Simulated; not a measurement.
# RuO4(NH3) (RuH₃NO₄): geometry optimisation

The task: find the minimum of RuO4(NH3) (RuH₃NO₄) nearest to the start.

Computed with an electronic-structure code. Level: RKS PBE0-D4/def2-SVP.

### 1 The starting structure

9 atoms, charge 0, spin multiplicity 1.

Atoms are counted from 1 here; the program's logs count them from 0.

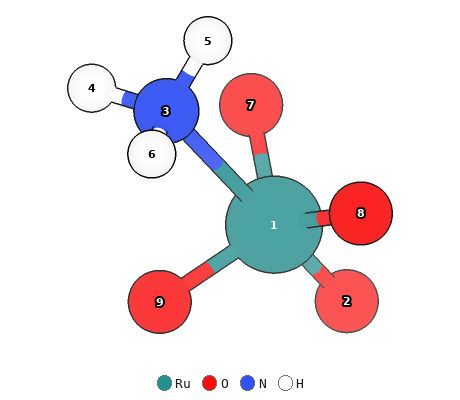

The starting geometry (ruthenium teal, oxygen red, nitrogen blue, hydrogen white); atoms are numbered from 1 in the order of the file.

Geometry (Å):

```xyz
9
H3NO4Ru
Ru   -0.00017    0.00201    1.18825
O    -0.00102    0.00477    2.88791
N     0.00074   -0.00228   -1.33357
H     0.51324   -0.81212   -1.70634
H     0.44456    0.84606   -1.70878
H    -0.95713   -0.04251   -1.70537
O     1.66028    0.01396    0.79340
O    -0.84114    1.43286    0.78989
O    -0.81935   -1.44273    0.79460
```

### 2 Relaxation

The input, input.yaml:

```yaml
crystal:
  periodic: [false, false, false]
  atoms:
    - { symbol: Ru, position_ang: [-0.000167, 0.002007, 1.188253] }
    - { symbol: O, position_ang: [-0.001022, 0.004772, 2.887911] }
    - { symbol: "N", position_ang: [0.000742, -0.002283, -1.33357] }
    - { symbol: H, position_ang: [0.513237, -0.812121, -1.706337] }
    - { symbol: H, position_ang: [0.444558, 0.846058, -1.708777] }
    - { symbol: H, position_ang: [-0.957131, -0.042513, -1.705366] }
    - { symbol: O, position_ang: [1.660276, 0.013957, 0.793402] }
    - { symbol: O, position_ang: [-0.841137, 1.43286, 0.789894] }
    - { symbol: O, position_ang: [-0.819346, -1.442727, 0.794598] }
basis:
  gaussian: { orbitals: def2-SVP }
hamiltonian:
  xc: pbe0
  dispersion: d4
output:
  forces: true
relax:
  f_tol: 0.003
  max_steps: 120
```

On the command line:

```console
dft run input.yaml --threads 1 --pin off --max-ram 2560MiB --backend cpu --events-out ev --progress --plain --runs-dir out
```

The program printed:

```text
Warning: RAYON_NUM_THREADS=1 ignored (pool sized by the plan → 1); use --threads N
The last accepted step is kept in <dir> (removed where the run ends without a failure and the disk answers)
Engine: dft, aarch64-unknown-linux-gnu
Functional definition: PBE0
  parameter a = 0.25
  parameter kappa = 0.804
  parameter beta = 0.06672455060314922
  exchange = (1 - a)*pbe_x(kappa = kappa, mu = beta*pi^2/3) + a*exact_x
  correlation = pbe_c(beta = beta)
1249 factors; integrals over basis functions are off by at most 4.6e-4 eV
mean field evaluation 1: about -12258.0636 eV, gradient 1.3e2 eV
mean field evaluation 2: about -12100.1024 eV, gradient 2.9e2 eV
mean field evaluation 4: about -12284.9147 eV, gradient 3.9e1 eV
mean field evaluation 8: about -12287.8933 eV, gradient 2.5e0 eV
mean field evaluation 16: about -12288.0261 eV, gradient 2.5e-3 eV
mean field -12288.02609050 eV, -451.5766297028 hartree, gradient 3.8e-5 eV, S^2 0.000000; 0 other end points of the search recorded, 0 dependent functions left out
the calculation of the forces begins
reference -12288.02613945 eV, -451.5766315016 hartree; 29, 29 occupied and 87, 87 virtual orbitals, 1249 factors
relax step   1: F+E_penalty+E_count = -12288.22197104 eV  Δ(F+E_penalty+E_count) = +0.000e0 eV  max|allowed force component| = 1.703e0 eV/Å  Δτ_max = 0.0000 Å  (36 SCF iters, accepted)
these checks for a lower state are left out or cut short: starts, cluster_reference, orbital_swaps, neighbouring_geometries, increment
1249 factors; integrals over basis functions are off by at most 4.4e-4 eV
mean field -12288.13387813 eV, -451.5805908250 hartree, gradient 2.5e-5 eV, S^2 0.000000; 0 other end points of the search recorded, 0 dependent functions left out
the calculation of the forces begins
reference -12288.13392690 eV, -451.5805926173 hartree; 29, 29 occupied and 87, 87 virtual orbitals, 1249 factors
relax step   2: F+E_penalty+E_count = -12288.33227421 eV  Δ(F+E_penalty+E_count) = -1.103e-1 eV  max|allowed force component| = 2.969e-1 eV/Å  Δτ_max = 0.0473 Å  (37 SCF iters, accepted)
these checks for a lower state are left out or cut short: starts, cluster_reference, orbital_swaps, neighbouring_geometries, increment
1249 factors; integrals over basis functions are off by at most 4.4e-4 eV
mean field evaluation 32: about -12288.0142 eV, gradient 1.1e-2 eV
mean field -12288.13928949 eV, -451.5807896889 hartree, gradient 2.6e-5 eV, S^2 0.000000; 0 other end points of the search recorded, 0 dependent functions left out
the calculation of the forces begins
reference -12288.13933827 eV, -451.5807914815 hartree; 29, 29 occupied and 87, 87 virtual orbitals, 1249 factors
relax step   3: F+E_penalty+E_count = -12288.33747014 eV  Δ(F+E_penalty+E_count) = -5.196e-3 eV  max|allowed force component| = 1.376e-1 eV/Å  Δτ_max = 0.0178 Å  (39 SCF iters, accepted)
these checks for a lower state are left out or cut short: starts, cluster_reference, orbital_swaps, neighbouring_geometries, increment
1249 factors; integrals over basis functions are off by at most 4.3e-4 eV
mean field -12288.14012428 eV, -451.5808203666 hartree, gradient 9.0e-6 eV, S^2 0.000000; 0 other end points of the search recorded, 0 dependent functions left out
the calculation of the forces begins
reference -12288.14017307 eV, -451.5808221597 hartree; 29, 29 occupied and 87, 87 virtual orbitals, 1249 factors
relax step   4: F+E_penalty+E_count = -12288.33803224 eV  Δ(F+E_penalty+E_count) = -5.621e-4 eV  max|allowed force component| = 7.063e-2 eV/Å  Δτ_max = 0.0219 Å  (40 SCF iters, accepted)
these checks for a lower state are left out or cut short: starts, cluster_reference, orbital_swaps, neighbouring_geometries, increment
1249 factors; integrals over basis functions are off by at most 4.3e-4 eV
mean field -12288.14121896 eV, -451.5808605954 hartree, gradient 8.5e-6 eV, S^2 0.000000; 0 other end points of the search recorded, 0 dependent functions left out
the calculation of the forces begins
reference -12288.14126775 eV, -451.5808623886 hartree; 29, 29 occupied and 87, 87 virtual orbitals, 1249 factors
relax step   5: F+E_penalty+E_count = -12288.33896029 eV  Δ(F+E_penalty+E_count) = -9.280e-4 eV  max|allowed force component| = 3.907e-3 eV/Å  Δτ_max = 0.0111 Å  (42 SCF iters, accepted)
these checks for a lower state are left out or cut short: starts, cluster_reference, orbital_swaps, neighbouring_geometries, increment
1249 factors; integrals over basis functions are off by at most 4.3e-4 eV
mean field -12288.14128710 eV, -451.5808630994 hartree, gradient 1.4e-5 eV, S^2 0.000000; 0 other end points of the search recorded, 0 dependent functions left out
the calculation of the forces begins
reference -12288.14133590 eV, -451.5808648929 hartree; 29, 29 occupied and 87, 87 virtual orbitals, 1249 factors
relax step   6: F+E_penalty+E_count = -12288.33896911 eV  Δ(F+E_penalty+E_count) = -8.821e-6 eV  max|allowed force component| = 4.236e-3 eV/Å  Δτ_max = 0.0034 Å  (30 SCF iters, accepted)
these checks for a lower state are left out or cut short: starts, cluster_reference, orbital_swaps, neighbouring_geometries, increment
1249 factors; integrals over basis functions are off by at most 4.3e-4 eV
mean field -12288.14128174 eV, -451.5808629025 hartree, gradient 1.9e-5 eV, S^2 0.000000; 0 other end points of the search recorded, 0 dependent functions left out
the calculation of the forces begins
reference -12288.14133054 eV, -451.5808646959 hartree; 29, 29 occupied and 87, 87 virtual orbitals, 1249 factors
relax step   7: F+E_penalty+E_count = -12288.33897247 eV  Δ(F+E_penalty+E_count) = -3.360e-6 eV  max|allowed force component| = 2.515e-4 eV/Å  Δτ_max = 0.0021 Å  (28 SCF iters, accepted)
these checks for a lower state are left out or cut short: starts, cluster_reference, orbital_swaps, neighbouring_geometries, increment
1249 factors; integrals over basis functions are off by at most 4.3e-4 eV
mean field evaluation 64: about -12288.0161 eV, gradient 4.5e-1 eV
mean field -12288.14128257 eV, -451.5808629333 hartree, gradient 1.4e-5 eV, S^2 0.000000; 0 other end points of the search recorded, 0 dependent functions left out
the calculation of the forces begins
reference -12288.14133137 eV, -451.5808647266 hartree; 29, 29 occupied and 87, 87 virtual orbitals, 1249 factors
relax step   8: F+E_penalty+E_count = -12288.33897443 eV  Δ(F+E_penalty+E_count) = -1.965e-6 eV  max|allowed force component| = 2.161e-3 eV/Å  Δτ_max = 0.0033 Å  (28 SCF iters, accepted)
these checks for a lower state are left out or cut short: starts, cluster_reference, orbital_swaps, neighbouring_geometries, increment
1249 factors; integrals over basis functions are off by at most 4.3e-4 eV
mean field -12288.14128393 eV, -451.5808629831 hartree, gradient 2.0e-5 eV, S^2 0.000000; 0 other end points of the search recorded, 0 dependent functions left out
the calculation of the forces begins
reference -12288.14133273 eV, -451.5808647765 hartree; 29, 29 occupied and 87, 87 virtual orbitals, 1249 factors
relax step   9: F+E_penalty+E_count = -12288.33897590 eV  Δ(F+E_penalty+E_count) = -1.465e-6 eV  max|allowed force component| = 1.991e-3 eV/Å  Δτ_max = 0.0043 Å  (30 SCF iters, accepted)
1249 factors; integrals over basis functions are off by at most 4.3e-4 eV
mean field evaluation 96: about -12288.1413 eV, gradient 1.6e-4 eV
mean field -12288.14128393 eV, -451.5808629831 hartree, gradient 2.0e-5 eV, S^2 0.000000; 1 other end points of the search recorded, 0 dependent functions left out
the calculation of the forces begins
reference -12288.14133273 eV, -451.5808647765 hartree; 29, 29 occupied and 87, 87 virtual orbitals, 1249 factors
Total energy: -12288.33902470 eV, -451.5881298224 hartree
Atom 0 at    -0.000234     0.001997     1.199420 Å, force    -0.000092     0.000094    -0.001397 eV/Å
Atom 1 at    -0.000510     0.004733     2.865989 Å, force    -0.000059    -0.000007     0.000249 eV/Å
Atom 2 at     0.000288    -0.002221    -1.340558 Å, force    -0.000142    -0.000046     0.001991 eV/Å
Atom 3 at     0.490571    -0.817494    -1.706150 Å, force    -0.000441     0.000645    -0.000522 eV/Å
Atom 4 at     0.460738     0.829031    -1.708943 Å, force    -0.000359    -0.000646    -0.000549 eV/Å
Atom 5 at    -0.950284    -0.020075    -1.707701 Å, force     0.000752     0.000090    -0.000636 eV/Å
Atom 6 at     1.625089     0.026564     0.799562 Å, force    -0.000579    -0.000041     0.000357 eV/Å
Atom 7 at    -0.834651     1.396225     0.796880 Å, force     0.000438    -0.000522     0.000225 eV/Å
Atom 8 at    -0.790997    -1.418750     0.801508 Å, force     0.000482     0.000432     0.000282 eV/Å
Dipole moment:     0.000179    -0.001465    -0.875856 e Å
```

Run time: 66 s. Hardware: 1 thread of Arm Neoverse V2, shared host; peak memory 0.28 GiB.

Step by step:

```
step  energy from step 1 (eV)  largest force component (eV/Å)
   1                   0.0000                          1.7033
   2                  -0.1103                          0.2969
   3                  -0.1155                          0.1376
   4                  -0.1161                          0.0706
   5                  -0.1170                          0.0039
   6                  -0.1170                          0.0042
   7                  -0.1170                          0.0003
   8                  -0.1170                          0.0022
   9                  -0.1170                          0.0020
```

Bonds that changed most:

```
  bond  before (Å)  after (Å)  change (Å)
Ru1–O2       1.700      1.667      -0.033
Ru1–O9       1.707      1.674      -0.033
Ru1–O8       1.707      1.674      -0.033
Ru1–O7       1.707      1.674      -0.033
Ru1–N3       2.522      2.540      +0.018
 N3–H4       1.028      1.019      -0.009
 N3–H5       1.028      1.019      -0.009
 N3–H6       1.028      1.019      -0.009
```

### 3 Outcome

```
             quantity      value
        energy gained  0.1170 eV
root mean square move    0.027 Å
        dipole moment     4.21 D
```

In words: Bond lengths: Ru1–O2 1.667 Å, Ru1–N3 2.540 Å, Ru1–O7 1.674 Å, Ru1–O8 1.674 Å, Ru1–O9 1.674 Å, N3–H4 1.019 Å, N3–H5 1.019 Å, N3–H6 1.019 Å. Angles: O2–Ru1–N3 180.0°, O2–Ru1–O7 103.8°, O2–Ru1–O8 103.8°, O2–Ru1–O9 103.8°, N3–Ru1–O7 76.2°, N3–Ru1–O8 76.2°, N3–Ru1–O9 76.2°, O7–Ru1–O8 114.5°, O7–Ru1–O9 114.5°, O8–Ru1–O9 114.5°, Ru1–N3–H4 111.1°, Ru1–N3–H5 111.1°, Ru1–N3–H6 111.1°, H4–N3–H5 107.8°, H4–N3–H6 107.8°, H5–N3–H6 107.8°. No frequencies were computed here.
